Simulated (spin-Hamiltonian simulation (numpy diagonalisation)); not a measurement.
# An O⁻ hole at 9.8, 24 and 94 GHz

Powder spectra of a hole on one oxygen ion (O⁻), simulated with one spin Hamiltonian at three microwave frequencies and drawn against g in place of the field. Parameters: spin S = 1/2; g⊥ = 2.0419 and g∥ = 2.0021; A⊥(¹⁷O) = 55.8 MHz and A∥(¹⁷O) = −292 MHz (enriched in ¹⁷O); six neighbouring K atoms with an isotropic coupling of 26.9 MHz and a dipolar one of 0.820 MHz to ³⁹K. The lines are 3 mT wide (peak to peak).

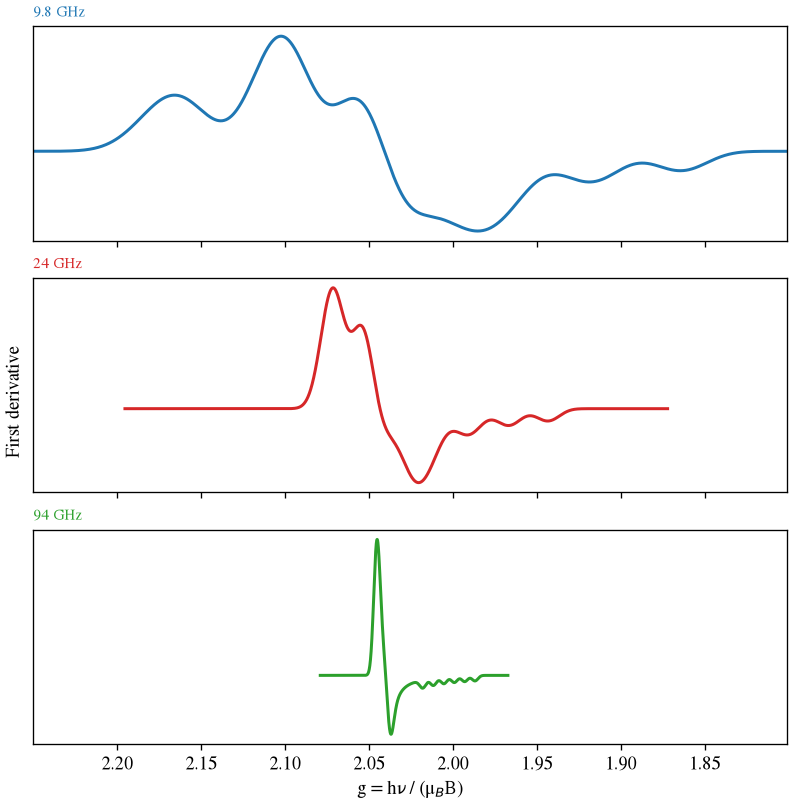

On this scale the two ends of the g tensor, 2.0419 and 2.0021, stay in place. In field they move apart in proportion to the frequency: 6.82 mT at 9.8 GHz and 65.4 mT at 94 GHz. The hyperfine splitting by ¹⁷O is about the same in field at each frequency, so on the g scale it shrinks as the frequency grows. The ³⁹K neighbours couple by only 0.95 mT a step, under the line width of 3 mT, so they broaden the lines without splitting them.
